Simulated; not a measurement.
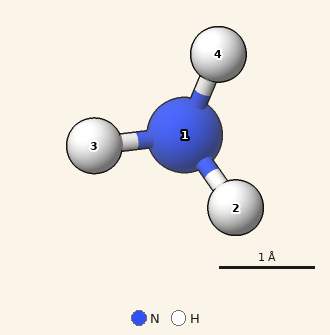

Figure 1. The structure as given in the input (ball-and-stick view, seen on its broad side; atoms are numbered from 1 in the order of the input). Bond lengths as drawn: H–N 1.02 Å.

## Run report: NH₃, single-point calculation

System: NH₃.
Method: r2SCAN/def2-TZVPP, RKS.

The geometry was optimised with B3LYP/def2-SVP.

Input:
```yaml
crystal:
  periodic: [false, false, false]
  atoms:
    - {symbol: N, position_ang: [0.198187, -0.244498, 0.700059]}
    - {symbol: H, position_ang: [0.145236, 0.493872, 1.405595]}
    - {symbol: H, position_ang: [1.149929, -0.612165, 0.769222]}
    - {symbol: H, position_ang: [-0.403452, -0.993109, 1.051324]}
basis:
  gaussian:
    orbitals: def2-TZVPP
hamiltonian:
  xc: {name: r2SCAN}
```

Machine: 1 thread of Arm Neoverse V2, 24 GiB of memory available, shared host.

Run as:
```bash
dft run molecule.yaml --threads 1 --pin off --max-ram 3480MiB --events-out events.jsonl --progress --plain --runs-dir runs
```

What the program printed:
```
Functional definition: r2SCAN
  name "r2SCAN"
  parameter k0 = 0.174
  parameter k1 = 0.065
  parameter a1 = 4.9479
  exchange = r2scan_x(k0 = k0, k1 = k1, a1 = a1)
  correlation = r2scan_c
332 factors; their error is unknown
mean field evaluation 1: about -1532.0820 eV, gradient 6.0e1 eV
mean field evaluation 2: about -1522.5346 eV, gradient 8.5e1 eV
mean field evaluation 4: about -1538.7633 eV, gradient 5.9e-1 eV
mean field evaluation 8: about -1538.7601 eV, gradient 2.1e-1 eV
mean field -1538.76012776 eV, -56.5483916861 hartree, gradient 3.8e-5 eV, S^2 0.000000; 0 other end points of the search recorded, 0 dependent functions left out
reference -1538.76013429 eV, -56.5483919261 hartree; 5, 5 occupied and 68, 68 virtual orbitals, 332 factors
Total energy: -1538.76013429 eV, -56.5483919261 hartree
```

Summary:

| quantity | value |
| --- | --- |
| outcome | converged |
| total energy | −56.548392 hartree |
| basis functions | 73 |
| SCF solution under orbital rotations | stable |
| wall time | 0.8 s |
| peak memory | 0.086 GiB |
